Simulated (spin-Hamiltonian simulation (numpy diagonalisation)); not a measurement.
# Simulated EPR of a boron centre

This powder spectrum is simulated, not measured: a spin Hamiltonian for a spin-1/2 centre with a boron nucleus with chosen parameters was diagonalised for many field directions at 9.4 GHz.

Parameters: spin S = 1/2; g = 2.0211, 2.0258 and 2.0245 along x, y and z; A⊥(¹¹B) = 303 MHz and A∥(¹¹B) = 359 MHz; line width 1.5 mT from peak to peak.

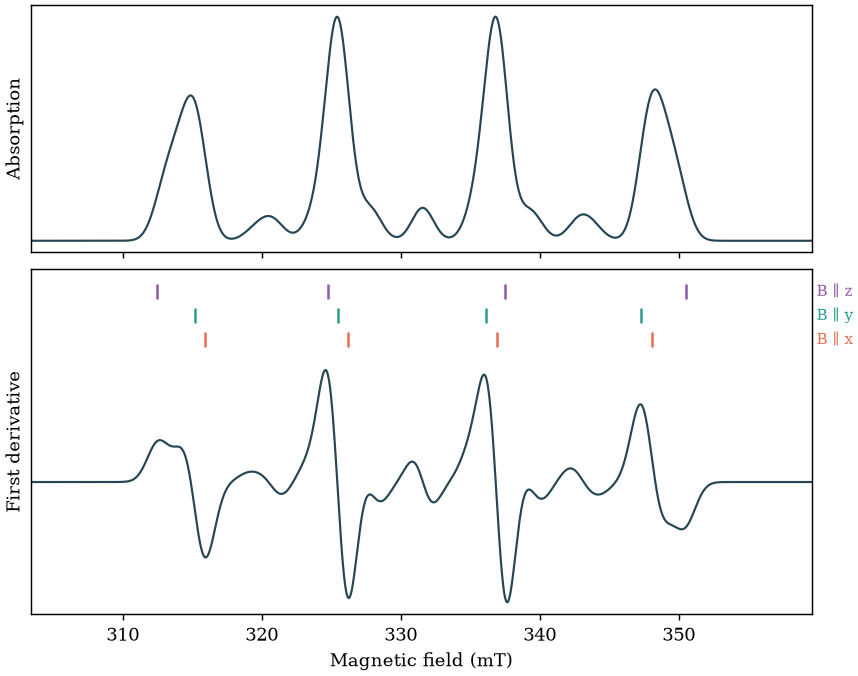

The marks above the curve show where single crystallites absorb with the field along the named axis, the nucleus included.

## Questions

1. How do the four marks for a field along z give the size of the hyperfine constant?

## Answers

1. They run from 312.5 to 350.5 mT, 12.67 mT a step on average. With g = 2.025, |A| = g μ_B ΔB / h = 359 MHz.
